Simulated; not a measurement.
Single-point calculation of W

W (1 atom in the cell), computed with DFT, PBE, PAW with the program's default frozen-core files, scalar-relativistic, no spin polarisation.

Its volume is 0.58 times that of the source entry. It belongs to a series of runs on one base structure; here: volume scaled by 0.582, to set the pressure. Figures and captions count atoms from 1; the log counts them from 0 in places.

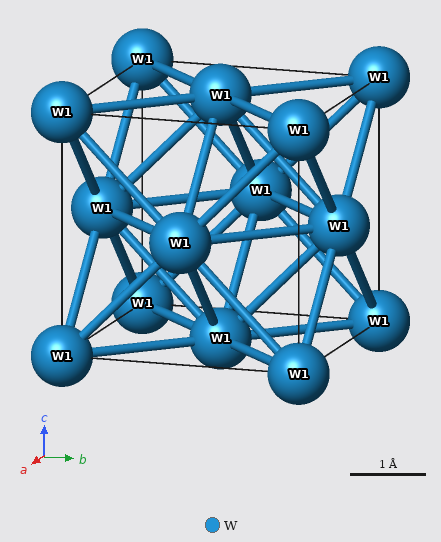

**Figure 1.** The structure (ball-and-stick view of the cell 4 times as large as that of the calculation, set on its symmetry axes, seen slightly off an axis; atoms are numbered from 1 in the order of the input). Near neighbours in the crystal (not all of them lie inside the picture): W has 12 W at 2.38 Å.

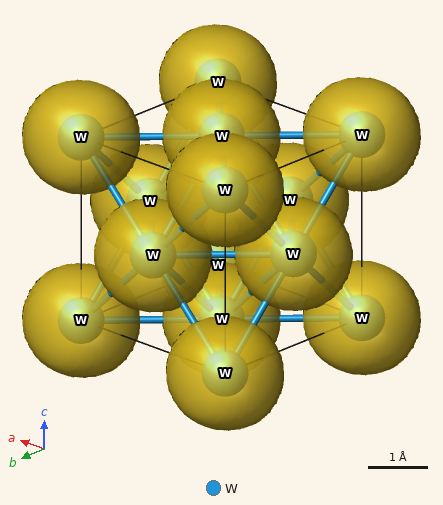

**Figure 2.** Isosurface of the valence charge density (pseudo) at 1 e/Å³ (yellow), seen at an oblique angle. Sticks mark near contacts. The outline is the cell set on symmetry axes. At this value the density breaks into separate islands; it holds about 70 % of the electrons treated as valence (semicore included). It is pinched off along the W–W (2.38 Å) contacts. On the grid the lowest density along these lines, outside the cores, is 0.74 e/Å³ (W–W, 2.38 Å). In a PAW calculation such maps are meaningful between the atoms, not at the nuclei.

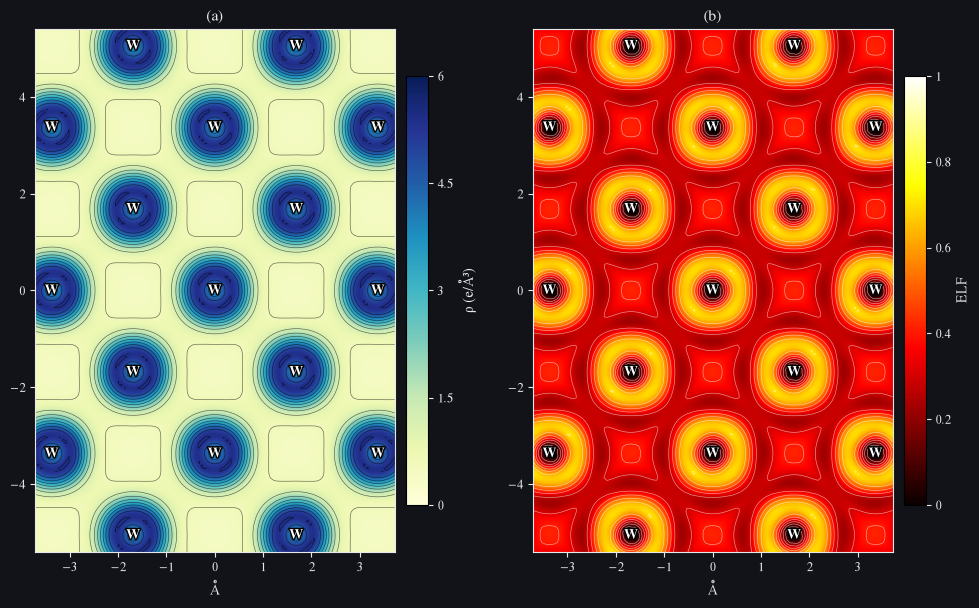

**Figure 3.** (a) valence pseudo-density; (b) electron localisation function on the (100) plane of the conventional cell. W–W (2.38 Å): ρ is about 0.74 e/Å³ halfway; the ELF is about 0.30 at the midpoint (no localised pair between them). Away from the nuclei the density in this plane falls to 0.44 e/Å³ at its lowest. The strong features right at W lie inside the PAW spheres (semicore, d or f shells) and say nothing about bonding.

The input and output of the run follow.

Input:
```yaml
crystal:
  lattice:
    - [0.0, 1.6854836899, 1.6854836899]
    - [1.6854836899, 0.0, 1.6854836899]
    - [1.6854836899, 1.6854836899, 0.0]
  atoms:
    - { symbol: W, position: [0.0, 0.0, 0.0] }
kpoints:
  mp_grid: { grid: [20, 20, 20] }
scf:
  occupations: { method: fermi_dirac, width: 0.05 }
hamiltonian:
  xc: pbe
  pseudopotentials: { kind: paw }
output:
  forces: true
  stress: true
  eigenvalues: true
  write_density: true
  write_potential: true
  elf: true
  volumetric_format: npy
```

Run as:
```bash
dft run input.yaml --threads 1 --pin off --max-ram 3584MiB --backend cpu --events-out ev --progress --plain --runs-dir out
```

Log:
```
Engine: dft, x86_64-unknown-linux-gnu
Pseudopotentials: kind: paw
Pseudopotential: W, paw, valence charge 14, recommended cutoff 420 eV (normal), W.paw
Functional definition: PBE
  parameter kappa = 0.804
  parameter beta = 0.06672455060314922
  exchange = pbe_x(kappa = kappa, mu = beta*pi^2/3)
  correlation = pbe_c(beta = beta)
Crystal: 1 atoms, lattice volume = 9.576 Å³
Basis set: ecut = 420 eV, 169 PW (Γ), exchange–correlation on 32×32×32 points (8 copies of the dense FFT grid, shifted against one another)
Bands: 11, of which v1, the nominal top of the filled ones, is band 7 counted from 1 (6 counted from 0)
Symmetry: 48 space group operations
Space group: Fm-3m (ITA 225), of the structure as read, at distance tolerance 2.1e-5 Å
k-points: 256 of 8000
Non-local potential: W, projectors of the file, l = 0: 3, l = 1: 2, l = 2: 2, l = 3: 1
PAW form: soft (Blöchl's): semilocal exchange-correlation on the pseudo side does not see the compensation charge
PAW one-centre angular grid: W, 590 points (default); XC on 64 Gauss nodes
Initial density: superposition of atomic densities (neutral atoms: chi_scale 0, normalization atom), corrected by the library's trained network
Initial wavefunctions: pseudopotential atomic-orbital guess
Functional: x = pbe(κ = 0.804, μ = 0.2195149727645171), c = pbe(β = 0.06672455060314922)
SCF iter   1: F=—  HF=-10378.450775 eV  |F-HF|=—  |Δ(HF+E_count)|=         —  Δρ=6.32e-2  dr2=1.83e-1  ethr=1.77e-3  ⟨swp⟩=5.4  Hψ=15561  notcnv=0
preconditioner: auto → none  [metal: Δε(μ)=0.050 eV  Ē_g=31.160 eV  σ=0.050 eV  W_gap=0.25  n_scr=0 (ndim 8)  ℏωp=41.6 eV  f_vac=0.000  D(μ)=0.59/eV (n_scr^D=8)]
SCF iter   2: F=—  HF=-10378.393799 eV  |F-HF|=—  |Δ(HF+E_count)|=   5.70e-2  Δρ=2.79e-2  dr2=2.77e-2  ethr=1.30e-3  ⟨swp⟩=2.0  Hψ=5808  notcnv=0  defer=36
SCF iter   3: F=—  HF=-10378.386821 eV  |F-HF|=—  |Δ(HF+E_count)|=   6.98e-3  Δρ=2.89e-3  dr2=1.74e-4  ethr=1.98e-4  ⟨swp⟩=2.2  Hψ=4177  notcnv=0  defer=36
SCF iter   4: F=—  HF=-10378.386822 eV  |F-HF|=—  |Δ(HF+E_count)|=   1.22e-6  Δρ=3.29e-4  dr2=2.35e-6  ethr=1.24e-6  ⟨swp⟩=1.9  Hψ=3507  notcnv=0  defer=36
SCF iter   5: F=—  HF=-10378.386824 eV  |F-HF|=—  |Δ(HF+E_count)|=   1.98e-6  Δρ=2.58e-5  dr2=3.25e-8  ethr=1.68e-8  ⟨swp⟩=2.2  Hψ=4061  notcnv=0  defer=36
SCF iter   6: F=-10378.386824 eV  HF=-10378.386824 eV  |F-HF|=7.46e-11  |Δ(HF+E_count)|=   9.13e-9  Δρ=1.55e-6  dr2=1.45e-10  ethr=2.32e-10  ⟨swp⟩=6.7  Hψ=16726  notcnv=0
SCF 1 converged in 6 iterations: F = -10378.386824 eV  dr2 = 1.45e-10
  greatest PAW one-centre occupation: 0.999 electrons in one spin orbital (limit 2), on the W atom at site 0 (counted from 0), in its partial waves of l = 0
SCF converged after 6 iterations
Free energy (F): -10378.386824 eV
Harris-Foulkes:  -10378.386824 eV  (|F-HF|=7.46e-11)
Internal energy: -10378.381747 eV  (E = F + TS)
E sigma→0 (E₀):  -10378.384285 eV
Entropy (-TS):   -0.005077 eV (-5.077 meV/atom)
Fermi energy:    38.301874 eV
--- Per-component energies (eV) ---
  E_band       = 133.526185
  E_kinetic    = 487.767728
  E_local      = -241.760364  (includes V_loc(G=0)·N_el)
  E_nonlocal   = 8.938614
  E_hartree    = 130.721351
  E_xc         = -277.294083
  E_vxc        = -252.562272  (∫ρ·V_xc dr)
  E_paw        = -8567.425164  (= ΣΔE_a)
  E_vpaw       = -130.299968  (= ΣTr[D̂ρ^β])
  E_aug_tail   = -0.000052  (compensation charges beyond the density's cutoff)
  E_ewald      = -1919.329776
  E_smearing   = -0.005077  (= −TS)
  E_closure    = -0.000000  (closes the sum)
  Σ components = -10378.386824   (vs F -10378.386824, Δ=0.00e0)
--- Forces (eV/Å), atoms counted from 1 ---
  atom   1  W      0.00000000     0.00000000     0.00000000
  max |Σ_I F_I| component: 1.11e-31 eV/Å
--- Stress (GPa, compression-positive) ---
      430.396013       0.000000       0.000000
        0.000000     430.396013      -0.000000
        0.000000      -0.000000     430.396013
  P = ⅓ Tr σ = 430.3960 GPa (4303.960 kbar)
--- Band table (eV; the first three rows and the last of 256) ---
  k-point 0: bands = ["-35.7120", "2.7427", "2.7427", "2.7427", "27.2272", "36.1029", "36.1029", "36.1029", "42.5369", "42.5369", "51.0803"]
  k-point 1: bands = ["-35.6894", "2.5672", "2.7238", "2.7238", "27.4643", "35.9401", "36.2082", "36.2082", "42.3947", "42.3947", "51.5032"]
  k-point 2: bands = ["-35.6237", "2.0733", "2.6694", "2.6694", "28.1125", "35.5569", "36.4903", "36.4903", "42.0536", "42.0536", "52.6284"]
  k-point 255: bands = ["-34.3934", "-1.0953", "-1.0953", "0.4604", "31.0446", "35.0640", "35.0640", "39.8675", "49.6149", "56.8560", "56.8560"]
```

File rho_z.tsv:
```
# z_ang	rho[e/angstrom^3]
# format = dft-planar-average/11
# lattice	0.000000000	1.685483690	1.685483690
# lattice	1.685483690	0.000000000	1.685483690
# lattice	1.685483690	1.685483690	0.000000000
# sites	1
# site	74	0.000000000	0.000000000	0.000000000
0.000000	2.198845e0
0.148977	2.162142e0
0.297954	2.035379e0
0.446931	1.799371e0
0.595908	1.480739e0
0.744886	1.152959e0
0.893863	8.911861e-1
1.042840	7.332180e-1
1.191817	6.819273e-1
1.340794	7.332180e-1
1.489771	8.911861e-1
1.638748	1.152959e0
1.787725	1.480739e0
1.936703	1.799371e0
2.085680	2.035379e0
2.234657	2.162142e0
```

File v_z.tsv:
```
# z_ang	v_es[eV]	v_tot[eV]
# format = dft-planar-average/11
# xc	pbe
# density_cutoff_ev	1680
# datasets	W=:simpson_from_first_knot:soft
# lattice	0.000000000	1.685483690	1.685483690
# lattice	1.685483690	0.000000000	1.685483690
# lattice	1.685483690	1.685483690	0.000000000
# sites	1
# site	74	0.000000000	0.000000000	0.000000000
0.000000	6.448128e0	-1.347175e1
0.148977	7.116807e0	-1.260233e1
0.297954	9.062877e0	-1.005151e1
0.446931	1.210807e1	-6.041948e0
0.595908	1.593663e1	-1.010646e0
0.744886	2.008955e1	4.373668e0
0.893863	2.395267e1	9.243373e0
1.042840	2.680966e1	1.273917e1
1.191817	2.790310e1	1.405382e1
1.340794	2.680966e1	1.273917e1
1.489771	2.395267e1	9.243373e0
1.638748	2.008955e1	4.373668e0
1.787725	1.593663e1	-1.010646e0
1.936703	1.210807e1	-6.041948e0
2.085680	9.062877e0	-1.005151e1
2.234657	7.116807e0	-1.260233e1
```

Key numbers:

- outcome: converged
- space group (tolerance 0.01 Å): Fm-3m (225)
- electrons treated: 14
- free energy: −10378.3868 eV
- Fermi energy: 38.302 eV
- pressure: 430.40 GPa
- largest force (length of the vector): under 0.001 eV/Å
- hardware: 1 thread of Intel Xeon (Sapphire Rapids), 64 GiB of memory available, shared host
- wall time: 2 s
- peak memory: 0.35 GiB

Spin–orbit coupling is left out, which matters for W. The cell is under a pressure of 430 GPa at this level, so it is not at its equilibrium volume.
